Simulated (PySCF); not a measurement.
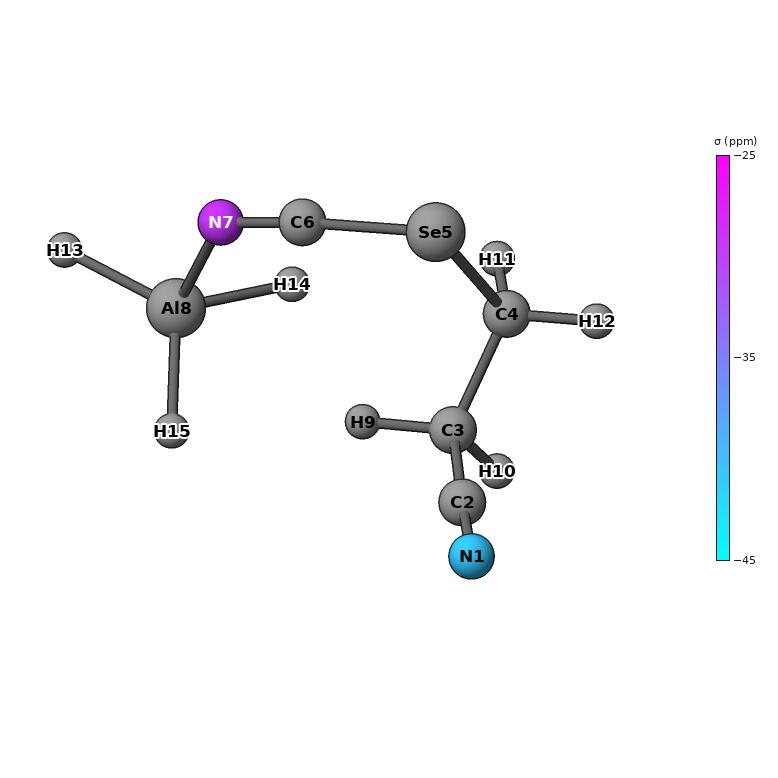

Atoms are coloured by their isotropic NMR shieldings (N only, the others grey). The computed structure is the end point of a GFN2-xTB optimisation. No frequency run is at hand to confirm it as a minimum. Level of theory: GIAO PBE0/pcSseg-1 NMR shielding, non-relativistic, gas phase (PySCF 2.14.0).

List the isotropic NMR shieldings of the N atoms.

| atom | σ (ppm) |
| --- | --- |
| N1 | −40.7 |
| N7 | −29.3 |

The geometry is semi-empirical. Around Al, Se such bond lengths and angles can be off by a tenth of an ångström or more and by several degrees, and values that hang on the shape move with them.

Cost: the PBE0/pcSseg-1 NMR shielding run behind this (15 atoms in its input) took 75 s of wall time on one thread of Arm Neoverse N1, with a peak memory of 1 GiB. The host was shared, so the time is rough.
